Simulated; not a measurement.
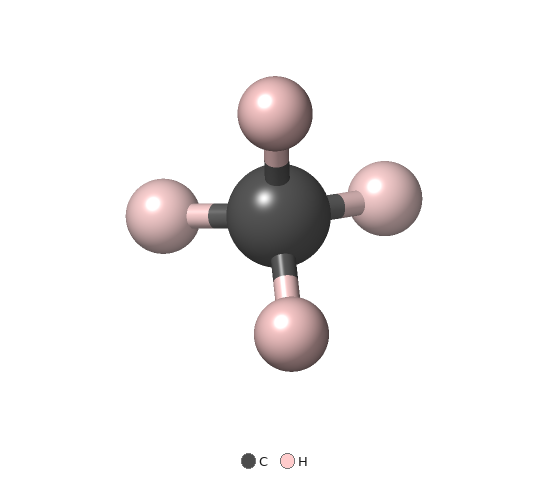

Computed geometry: PBE0-D4/def2-TZVP optimisation.

Description:

It has 5 atoms: 1 carbon and 4 hydrogen (CH4). The point group is Td. Coordination: 1 C tetrahedral.

More results for the same structure follow; atom numbers are the same in all pictures, views and colours differ.

**Charges**

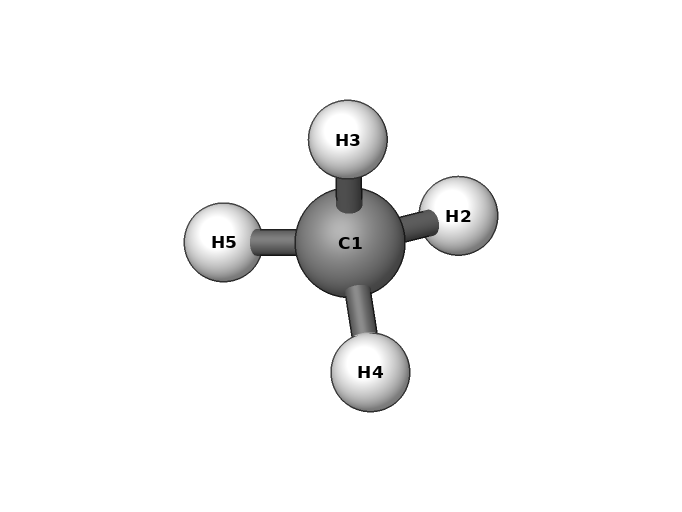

The questions are on Mulliken charges. Level of theory: RKS PBE0-D4/def2-TZVP.

List the Mulliken charges.

```tsv
atom	value (e)
C1	−0.53
H2	0.13
H3	0.13
H4	0.13
H5	0.13
```

**Vibrations**

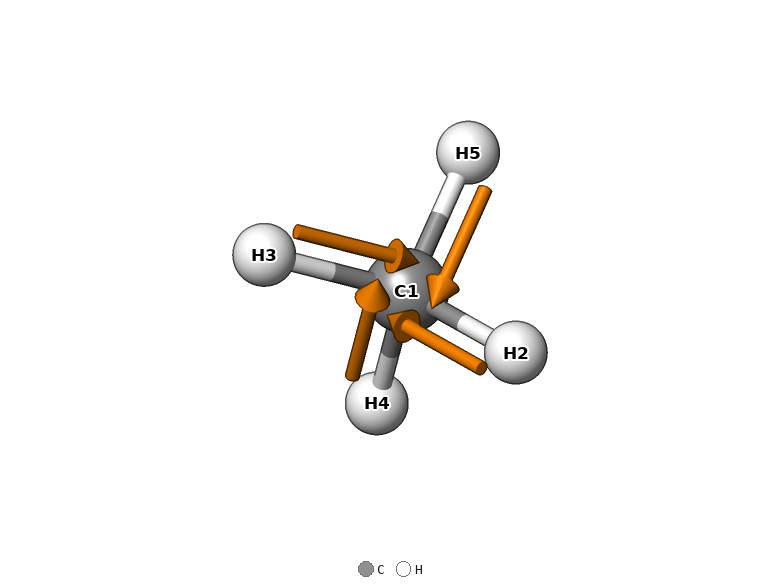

The arrows show one normal mode. Harmonic vibrations computed with RKS PBE0-D4/def2-TZVP at a stationary point of the same level.

**Describe the motion.**

Mostly in-phase stretching of 4 C–H bonds.

**At what wavenumber does it lie?**

3047 cm⁻¹; it is mode 6 of 9 counted from the lowest.

**Thermal motion**

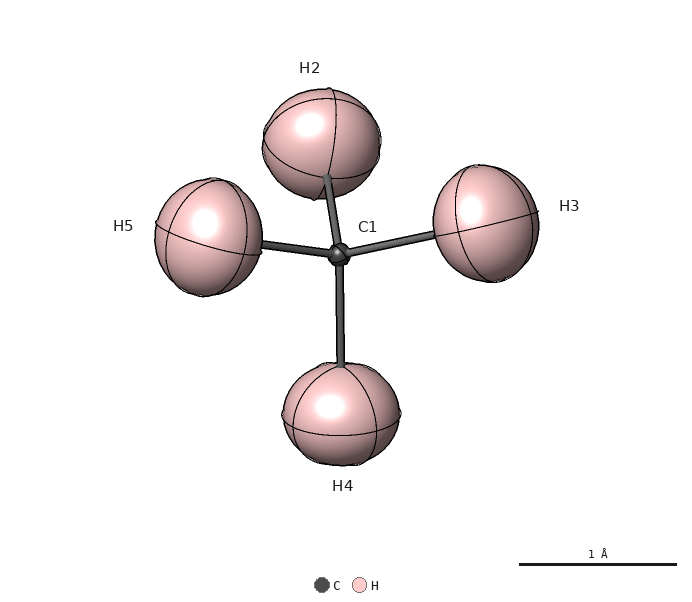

Displacement ellipsoids at the 50 % level, enlarged 3 times, from the internal vibrations of the free molecule (harmonic, no overall translation or rotation; no half-axis is drawn under 0.075 Å). Vibrations computed with RKS PBE0-D4/def2-TZVP. Temperature: 0 K (zero-point motion alone).

**Which atom moves most?**

H2, H3, H4, H5, with U_eq = 0.0061 Å².

Give the displacement parameters, one line for each set of equivalent atoms.

| atom | U_eq (Å²) | rms amplitudes (Å) |
| --- | --- | --- |
| C1 | 0.00021 | 0.014, 0.014, 0.014 |
| H2, H3, H4, H5 | 0.0061 | 0.071, 0.081, 0.081 |

Mulliken values depend strongly on the basis set and can even reverse the polarity of a bond.

Wall time of the runs with 5 atoms in the input: PBE0-D4/def2-TZVP relaxation, 1.1 s; PBE0-D4/def2-TZVP vibrational analysis, 3.6 s. They ran on 4 threads of Arm Neoverse N1. Launch command: `dft run in.yaml --threads 4 --pin off --events-out ev --progress --plain --max-ram 9574MiB`. The times give a sense of scale, and aren't a controlled comparison. The hosts were shared, and the program was a development build.
